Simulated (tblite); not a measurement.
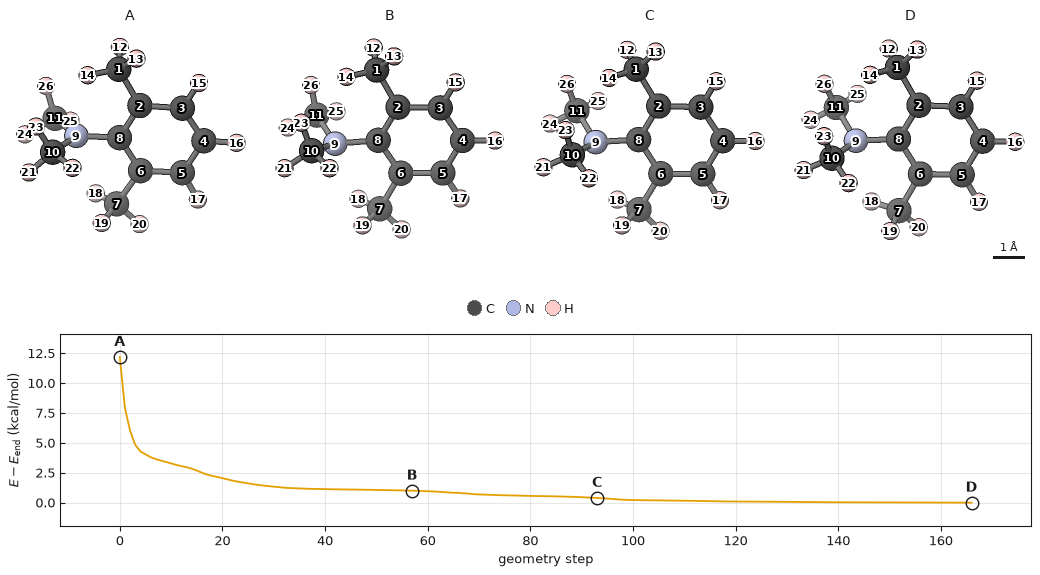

Frames of a relaxation of C10H15N, marked on the history of the run. A ball-and-stick model, seen at a tilt.

Theory: GFN2-xTB geometry optimisation, gas phase in tblite. 

What happens along the run?

Over 166 geometry steps the energy falls by 12.2 kcal/mol. The largest move after the best rigid fit is that of H25, 1.05 Å. Largest moves by element: H 1.05 Å, C 0.44 Å, N 0.24 Å. Near-neighbour distances that change, for instance: C11–H24 1.127 → 1.094 Å, C11–H26 1.130 → 1.099 Å, C1–H12 1.121 → 1.090 Å, C2–C8 1.380 → 1.401 Å. Among the angles between lasting bonds that change: C2–C1–H12 103.8° → 111.1°, H18–C7–H19 114.0° → 108.0°, N9–C11–H25 115.3° → 109.3°. The run took 1.7 s on 2 threads of AMD EPYC 7B13, with other jobs on the host. From step 0 to 57: H25 moves most (0.42 Å), energy −11.2 kcal/mol. From step 57 to 93: H22 moves most (0.43 Å), energy −0.61 kcal/mol. From step 93 to 166: H18 moves most (0.37 Å), energy −0.40 kcal/mol.
